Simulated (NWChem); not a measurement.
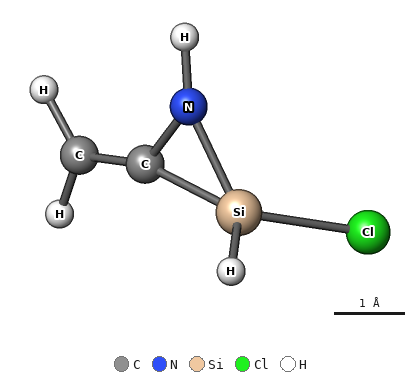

The structure (ball-and-stick view, seen at a tilt).

**Energy and gradient calculation, with input and output: C2H4ClNSi (part 1 of 4)**

System: C2H4ClNSi, SMILES C=C1N[SiH]1Cl.
Method: MP2/def2-SVPD, RHF (NWChem 7.3.0).

The geometry comes from this level: PBE0-D4/def2-TZVP.

Input file
```
start geom
memory 2200 mb
charge 0

geometry noautosym nocenter noautoz
 C     1.494300    0.025300   -0.901400
 C     0.410500   -0.015700   -0.140600
 N    -0.518700   -0.991600    0.266000
 Si   -0.986000    0.514300    0.868100
 Cl   -2.578600    1.505600    0.077200
 H     2.026300    0.956200   -1.039600
 H     1.874500   -0.859200   -1.402600
 H    -0.640800   -1.934400   -0.065200
 H    -0.993100    0.753400    2.321100
end

basis spherical bse
 * library def2-SVPD
end

scf
 thresh 1e-08
 maxiter 80
end

mp2
 freeze core 13
 tight
end

task mp2 gradient
```

Launched with:
```bash
nwchem geom.nw > geom.out
```

The program's output
```
Northwest Computational Chemistry Package (NWChem) 7.3.0
             --------------------------------------------------------

           Job information
           ---------------

    nwchem branch   = 7.3.0
    use scalapack   = T
    input           = geom.nw
    prefix          = geom.
    data base       = ./geom.db
    status          = startup
    nproc           =        1

           Memory information
           ------------------

    heap     =     72089600 doubles =      550.0 Mbytes
    stack    =     72089597 doubles =      550.0 Mbytes
    global   =    144179200 doubles =     1100.0 Mbytes (distinct from heap & stack)
    total    =    288358397 doubles =     2200.0 Mbytes
    verify   = yes
    hardfail = no

           Directory information
           ---------------------

  0 permanent = .
  0 scratch   = .

                                NWChem Input Module
                                -------------------

 Scaling coordinates for geometry "geometry" by  1.889725989
 (inverse scale =  0.529177249)

                             Geometry "geometry" -> ""
                             -------------------------

 Output coordinates in angstroms (scale by  1.889725989 to convert to a.u.)

  No.       Tag          Charge          X              Y              Z
 ---- ---------------- ---------- -------------- -------------- --------------
    1 C                    6.0000     1.49430000     0.02530000    -0.90140000
    2 C                    6.0000     0.41050000    -0.01570000    -0.14060000
    3 N                    7.0000    -0.51870000    -0.99160000     0.26600000
    4 Si                  14.0000    -0.98600000     0.51430000     0.86810000
    5 Cl                  17.0000    -2.57860000     1.50560000     0.07720000
    6 H                    1.0000     2.02630000     0.95620000    -1.03960000
    7 H                    1.0000     1.87450000    -0.85920000    -1.40260000
    8 H                    1.0000    -0.64080000    -1.93440000    -0.06520000
    9 H                    1.0000    -0.99310000     0.75340000     2.32110000

      Atomic Mass
      -----------

      C                 12.000000
      N                 14.003070
      Si                27.976930
      Cl                34.968850
      H                  1.007825

 Effective nuclear repulsion energy (a.u.)     260.6064582630

            Nuclear Dipole moment (a.u.)
            ----------------------------
        X                 Y               Z
 ---------------- ---------------- ----------------
   -89.9044697971    46.9177388993    16.7987191755

            XYZ format geometry
            -------------------
     9
 geometry
 C                     1.49430000     0.02530000    -0.90140000
 C                     0.41050000    -0.01570000    -0.14060000
 N                    -0.51870000    -0.99160000     0.26600000
 Si                   -0.98600000     0.51430000     0.86810000
 Cl                   -2.57860000     1.50560000     0.07720000
 H                     2.02630000     0.95620000    -1.03960000
 H                     1.87450000    -0.85920000    -1.40260000
 H                    -0.64080000    -1.93440000    -0.06520000
 H                    -0.99310000     0.75340000     2.32110000

 ==============================================================================
                                internuclear distances
 ------------------------------------------------------------------------------
       center one      |      center two      | atomic units |  angstroms
 ------------------------------------------------------------------------------
    2 C                |   1 C                |     2.50353  |     1.32481
    3 N                |   2 C                |     2.65983  |     1.40752
    4 Si               |   2 C                |     3.40601  |     1.80238
    4 Si               |   3 N                |     3.18946  |     1.68779
    5 Cl               |   4 Si               |     3.84715  |     2.03582
    6 H                |   1 C                |     2.04291  |     1.08106
    7 H                |   1 C                |     2.05111  |     1.08540
    8 H                |   3 N                |     1.90241  |     1.00671
    9 H                |   4 Si               |     2.78273  |     1.47256
 ------------------------------------------------------------------------------
                         number of included internuclear distances:          9
 ==============================================================================

 ==============================================================================
                                 internuclear angles
 ------------------------------------------------------------------------------
        center 1       |       center 2       |       center 3       |  degrees
 ------------------------------------------------------------------------------
    2 C                |   1 C                |   6 H                |   120.18
    2 C                |   1 C                |   7 H                |   121.77
    6 H                |   1 C                |   7 H                |   118.05
    1 C                |   2 C                |   3 N                |   136.67
    1 C                |   2 C                |   4 Si               |   161.11
    2 C                |   3 N                |   4 Si               |    70.56
    2 C                |   3 N                |   4 Si               |    70.56
    2 C                |   3 N                |   8 H                |   129.37
    4 Si               |   3 N                |   8 H                |   156.83
    4 Si               |   3 N                |   2 C                |    70.56
    2 C                |   4 Si               |   5 Cl               |   122.13
    2 C                |   4 Si               |   9 H                |   127.14
    3 N                |   4 Si               |   5 Cl               |   120.83
    3 N                |   4 Si               |   9 H                |   119.88
    5 Cl               |   4 Si               |   9 H                |   107.49
 ------------------------------------------------------------------------------
                            number of included internuclear angles:         15
 ==============================================================================

 Summary of "ao basis" -> "" (spherical)
 ------------------------------------------------------------------------------
       Tag                 Description            Shells   Functions and Types
 ---------------- ------------------------------  ------  ---------------------
 *                         def2-SVPD                  on all atoms

                      Basis "ao basis" -> "ao basis" (spherical)
                      -----
  [basis functions not shown]

 Summary of "ao basis" -> "ao basis" (spherical)
 ------------------------------------------------------------------------------
       Tag                 Description            Shells   Functions and Types
 ---------------- ------------------------------  ------  ---------------------
 C                         def2-SVPD                 8       20   4s2p2d
 N                         def2-SVPD                 8       20   4s2p2d
 Si                        def2-SVPD                10       24   5s3p2d
 Cl                        def2-SVPD                11       27   5s4p2d
 H                         def2-SVPD                 4        8   2s2p

                                 NWChem SCF Module
                                 -----------------

  ao basis        = "ao basis"
  functions       =   143
  atoms           =     9
  closed shells   =    27
  open shells     =     0
  charge          =   0.00
  wavefunction    = RHF
  input vectors   = atomic
  output vectors  = ./geom.movecs
  use symmetry    = F
  symmetry adapt  = F

 Summary of "ao basis" -> "ao basis" (spherical)
 ------------------------------------------------------------------------------
       Tag                 Description            Shells   Functions and Types
 ---------------- ------------------------------  ------  ---------------------
 C                         def2-SVPD                 8       20   4s2p2d
 N                         def2-SVPD                 8       20   4s2p2d
 Si                        def2-SVPD                10       24   5s3p2d
 Cl                        def2-SVPD                11       27   5s4p2d
 H                         def2-SVPD                 4        8   2s2p

 Forming initial guess at       0.0s

      Superposition of Atomic Density Guess
      -------------------------------------

 Sum of atomic energies:        -879.56022457

      Non-variational initial energy
      ------------------------------

 Total energy =    -882.211007
 1-e energy   =   -1729.856753
 2-e energy   =     587.039288
 HOMO         =      -0.265875
 LUMO         =       0.019097

 Starting SCF solution at       0.4s

 ----------------------------------------------
         Quadratically convergent ROHF

 Convergence threshold     :          1.000E-08
 Maximum no. of iterations :           80
 Final Fock-matrix accuracy:          1.000E-10
 ----------------------------------------------

              iter       energy          gnorm     gmax       time
             ----- ------------------- --------- --------- --------
                 1     -880.5419974675  8.80D-01  8.90D-02      2.2
                 2     -880.6111409037  5.47D-02  5.64D-03      7.0
                 3     -880.6114973729  2.30D-03  4.21D-04     13.3
                 4     -880.6114984280  4.14D-06  6.74D-07     24.6
                 5     -880.6114984280  7.18D-10  1.55D-10     39.2

       Final RHF  results
       ------------------

         Total SCF energy =   -880.611498427988
      One-electron energy =  -1732.474236488272
      Two-electron energy =    591.256279797246
 Nuclear repulsion energy =    260.606458263037

        Time for solution =     38.7s

             Final eigenvalues
             -----------------

              1
    1 -104.8150
    2  -68.8413
    3  -15.5747
    4  -11.2753
    5  -11.2130
    6  -10.5767
    7   -8.0513
    8   -8.0489
    9   -8.0487
   10   -6.2013
   11   -4.3138
   12   -4.3120
   13   -4.3114
   14   -1.2232
   15   -1.1140
   16   -0.9774
   17   -0.8235
   18   -0.6975
   19   -0.6469
   20   -0.5977
   21   -0.5731
   22   -0.5346
   23   -0.4987
   24   -0.4930
   25   -0.4759
   26   -0.4206
   27   -0.3214
   28    0.0843
   29    0.0975
   30    0.1111
   31    0.1177
   32    0.1343
   33    0.1440
   34    0.1509
   35    0.1530
   36    0.1564
   37    0.1673

                       ROHF Final Molecular Orbital Analysis
                       -------------------------------------

 Vector   14  Occ=2.000000D+00  E=-1.223176D+00
              MO Center= -3.3D-01, -6.2D-01,  1.7D-01, r^2= 9.8D-01
   Bfn.  Coefficient  Atom+Function         Bfn.  Coefficient  Atom+Function
  ----- ------------  ---------------      ----- ------------  ---------------
    42      0.443407  3 N  s                 43      0.341837  3 N  s
    22      0.271159  2 C  s                 41      0.230020  3 N  s
    63      0.210673  4 Si s

 Vector   15  Occ=2.000000D+00  E=-1.114016D+00
              MO Center= -2.4D+00,  1.4D+00,  1.5D-01, r^2= 1.1D+00
   Bfn.  Coefficient  Atom+Function         Bfn.  Coefficient  Atom+Function
  ----- ------------  ---------------      ----- ------------  ---------------
    87      0.680793  5 Cl s                 86     -0.511367  5 Cl s
    88      0.405008  5 Cl s

 Vector   16  Occ=2.000000D+00  E=-9.774364D-01
              MO Center=  9.8D-01, -9.7D-02, -5.7D-01, r^2= 1.5D+00
   Bfn.  Coefficient  Atom+Function         Bfn.  Coefficient  Atom+Function
  ----- ------------  ---------------      ----- ------------  ---------------
     2      0.418154  1 C  s                 22      0.283451  2 C  s
     1     -0.218497  1 C  s                  3      0.198713  1 C  s
    42     -0.179829  3 N  s                 43     -0.175044  3 N  s
    25      0.167362  2 C  px

 Vector   17  Occ=2.000000D+00  E=-8.234709D-01
              MO Center= -3.3D-01, -8.3D-01,  1.0D-01, r^2= 2.1D+00
   Bfn.  Coefficient  Atom+Function         Bfn.  Coefficient  Atom+Function
  ----- ------------  ---------------      ----- ------------  ---------------
   128      0.335127  8 H  s                 46      0.332289  3 N  py
    63     -0.256868  4 Si s                129      0.214241  8 H  s
    44     -0.188982  3 N  s                 22     -0.181006  2 C  s
    42      0.174428  3 N  s                 62     -0.169789  4 Si s

 Vector   18  Occ=2.000000D+00  E=-6.974805D-01
              MO Center= -2.0D-01,  2.3D-01,  1.7D-01, r^2= 4.9D+00
   Bfn.  Coefficient  Atom+Function         Bfn.  Coefficient  Atom+Function
  ----- ------------  ---------------      ----- ------------  ---------------
    63      0.387197  4 Si s                 62      0.229133  4 Si s
    22     -0.220405  2 C  s                 45      0.189335  3 N  px
   112      0.182301  6 H  s                  5      0.169873  1 C  px
   136      0.167573  9 H  s

 Vector   19  Occ=2.000000D+00  E=-6.469151D-01
              MO Center=  2.1D-01,  1.7D-01, -1.8D-01, r^2= 5.0D+00
   Bfn.  Coefficient  Atom+Function         Bfn.  Coefficient  Atom+Function
  ----- ------------  ---------------      ----- ------------  ---------------
     5      0.236764  1 C  px                63     -0.221138  4 Si s
   120      0.218110  7 H  s                 46     -0.187518  3 N  py
     7     -0.181366  1 C  pz                23     -0.178346  2 C  s
    25     -0.176251  2 C  px                64      0.154212  4 Si s
    22     -0.152081  2 C  s

 Vector   20  Occ=2.000000D+00  E=-5.976652D-01
              MO Center=  7.1D-01,  1.4D-01, -4.7D-01, r^2= 4.2D+00
   Bfn.  Coefficient  Atom+Function         Bfn.  Coefficient  Atom+Function
  ----- ------------  ---------------      ----- ------------  ---------------
     6      0.338381  1 C  py               120     -0.261532  7 H  s
   112      0.237477  6 H  s                 26      0.190593  2 C  py

 Vector   21  Occ=2.000000D+00  E=-5.730816D-01
              MO Center= -1.3D+00,  4.9D-01,  5.6D-01, r^2= 3.7D+00
   Bfn.  Coefficient  Atom+Function         Bfn.  Coefficient  Atom+Function
  ----- ------------  ---------------      ----- ------------  ---------------
    96      0.289532  5 Cl px                47      0.220929  3 N  pz
    97     -0.214492  5 Cl py                93      0.207290  5 Cl px
    71     -0.204122  4 Si pz               136     -0.199831  9 H  s
    50     -0.173704  3 N  pz               137     -0.170787  9 H  s
    94     -0.156662  5 Cl py
```

Run time: the NWChem run behind this (9 atoms in its input) needed 1.9 min of wall time on one thread of Intel Xeon 6975P-C (Granite Rapids). The host was shared with other jobs.
